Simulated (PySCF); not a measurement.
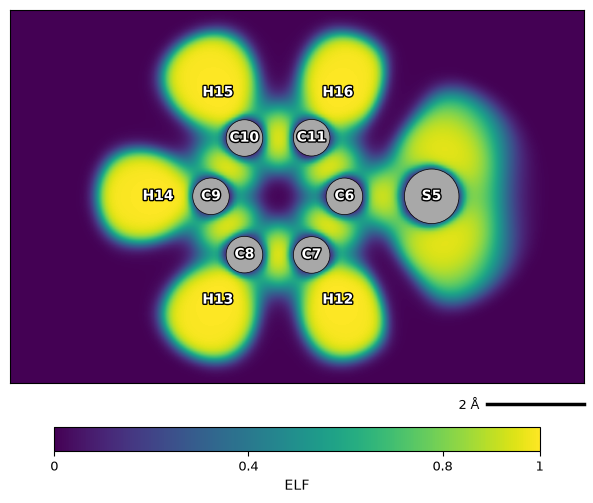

Figure. C₇H₅F₃S (PhSCF3). ELF on the plane of atoms C6, C7 and C8. Grey discs cover the atomic cores.

Geometry: GFN2-xTB.

Method: KT3/pcSseg-1, SCF density, in a water solvent model, non-relativistic in PySCF 2.14.0.

```tsv
atom	x (Å)	y (Å)	z (Å)
F	2.3685	-0.6117	1.5238
C	2.7412	-0.2383	0.2959
F	2.6091	1.0905	0.2449
F	4.0317	-0.5202	0.1632
S	1.7650	-1.0731	-0.9987
C	0.1715	-0.4427	-0.4534
C	-0.2897	0.7595	-0.9614
C	-1.5075	1.2493	-0.5219
C	-2.2487	0.5383	0.4077
C	-1.7779	-0.6671	0.9020
C	-0.5616	-1.1673	0.4703
H	0.2995	1.3029	-1.6834
H	-1.8750	2.1881	-0.9072
H	-3.1975	0.9251	0.7481
H	-2.3555	-1.2210	1.6262
H	-0.1808	-2.1035	0.8474
```

Question: Describe what can be read from this map.

Answer: The section cuts through S, C and H sites.
C–C (1.38 Å): the ELF peaks at about 0.95 between the atoms; a covalent bond.
C–S (1.80 Å): the ELF peaks at about 0.90 between the atoms: a shared electron pair.
C–H (1.08 Å): the ELF climbs to about 1 towards the hydrogen, as it does in any bond to H; a covalent bond by its length.
The ELF also peaks beside S5, away from the bonds: lone-pair regions.

The KT3/pcSseg-1 NMR shielding run behind this (16 atoms in its input) took 34 s of wall time on one thread of Intel Xeon 6975P-C, with a peak memory of 1 GiB. The host was shared, so the time is rough.
